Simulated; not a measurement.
**CaGe2N3: from a guess to a relaxed structure**

Aim: relax a trial structure of CaGe2N3 and see where it ends.

Method: DFT PBE, scalar-relativistic, plane waves, PAW.

1 further run of the same task is left out (it didn't finish).

## (1) The structure to begin with

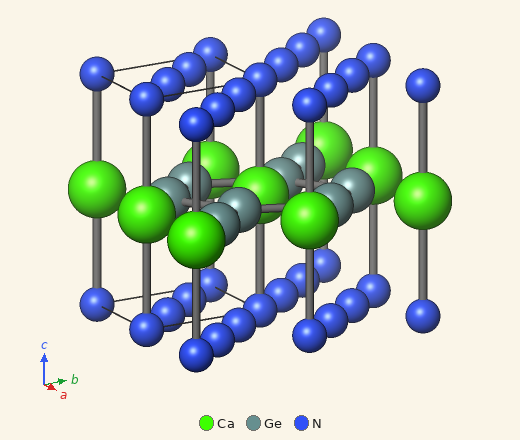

The starting structure, seen slightly off an axis (calcium green, germanium teal, nitrogen blue). 2×2×1 cells are drawn. Atoms on the faces are drawn again on the opposite ones.

Coordinates:

```xyz
6
Lattice="3.8692 0.0000 0.0000 -1.9346 3.3508 0.0000 0.0000 0.0000 5.4023" Properties=species:S:1:pos:R:3 pbc="T T T"
Ca    0.0000    0.0000    2.7011
Ge    0.0000    2.2339    2.7011
Ge    1.9346    1.1169    2.7011
N     0.0000    0.0000    0.0000
N     0.0000    2.2339    0.0000
N     1.9346    1.1169    0.0000
```

The cell is invented: random cell by space group and Wyckoff sites (P6/mmm, No. 191). Its size is a rough estimate.

## (2) Probe: one point on a coarse mesh

Contents of input.yaml:

```yaml
crystal:
  lattice:
    - [3.86918039, 0.0, 0.0]
    - [-1.93459019, 3.35080851, 0.0]
    - [0.0, 0.0, 5.40225176]
  atoms:
    - { symbol: Ca, position: [0.0, 0.0, 0.5] }
    - { symbol: Ge, position: [0.33333333, 0.66666667, 0.5] }
    - { symbol: Ge, position: [0.66666667, 0.33333333, 0.5] }
    - { symbol: "N", position: [0.0, 0.0, 0.0] }
    - { symbol: "N", position: [0.33333333, 0.66666667, 0.0] }
    - { symbol: "N", position: [0.66666667, 0.33333333, 0.0] }
basis:
  ecutwfc: 420
kpoints:
  mp_grid: { grid: [6, 6, 4] }
hamiltonian:
  xc: pbe
scf:
  occupations: { method: gaussian, width: 0.1 }
  lower_state_search: "off"
output:
  forces: true
  stress: true
  eigenvalues: true
```

Run with:

```console
dft run input.yaml --threads 1 --pin off --max-ram 2560MiB --backend cpu --events-out ev --progress --plain --runs-dir out
```

The log of the run (excerpt; [...] marks lines left out):

```text
Warning: RAYON_NUM_THREADS=1 ignored (pool sized by the plan → 1); use --threads N
[...]
Pseudopotentials: kind: paw
Pseudopotential: Ca, paw, valence charge 10, recommended cutoff 420 eV (normal), Ca.paw
Pseudopotential: Ge, paw, valence charge 14, recommended cutoff 420 eV (normal), Ge.paw
Pseudopotential: N, paw, valence charge 5, recommended cutoff 420 eV (normal), N.paw
Functional definition: PBE
[...]
Crystal: 6 atoms, lattice volume = 70.040 Å³
Basis set: ecut = 420 eV, 1351 PW (Γ), exchange–correlation on 54×54×80 points (8 copies of the dense FFT grid, shifted against one another)
Bands: 33, of which v1, the nominal top of the filled ones, is band 27 counted from 1 (26 counted from 0)
Symmetry: 24 space group operations
[...]
SCF converged after 9 iterations
Free energy (F): -11537.201039 eV
[...]
E sigma→0 (E₀):  -11537.192010 eV
Entropy (-TS):   -0.018057 eV (-3.010 meV/atom)
Fermi energy:    11.876024 eV
[...]
--- Forces (eV/Å), atoms counted from 1 ---
  atom   1  Ca     0.00000000    -0.00000000     0.00000000
  atom   2  Ge     0.00000000     0.00000000     0.00000000
  atom   3  Ge    -0.00000000    -0.00000000    -0.00000000
  atom   4  N     -0.00000000    -0.00000000     0.00000000
  atom   5  N      0.00000000     0.00000000    -0.00000000
  atom   6  N     -0.00000000     0.00000000     0.00000000
[...]
--- Stress (GPa, compression-positive) ---
       94.677367       0.000000       0.000000
        0.000000      94.677367       0.000000
        0.000000       0.000000     -25.313357
  P = ⅓ Tr σ = 54.6805 GPa (546.805 kbar)
--- Band table (eV; the first three rows and the last of 21) ---
[...]
```

Wall time 4 s (1 thread of Arm Neoverse V1, shared host); peak memory 0.34 GiB.

Read-out: pressure 54.7 GPa, largest force 0.00 eV/Å, gap on this mesh none (metal). A guess like this is first relaxed loosely on the coarse mesh.

(Continued in part 2 of 4.)
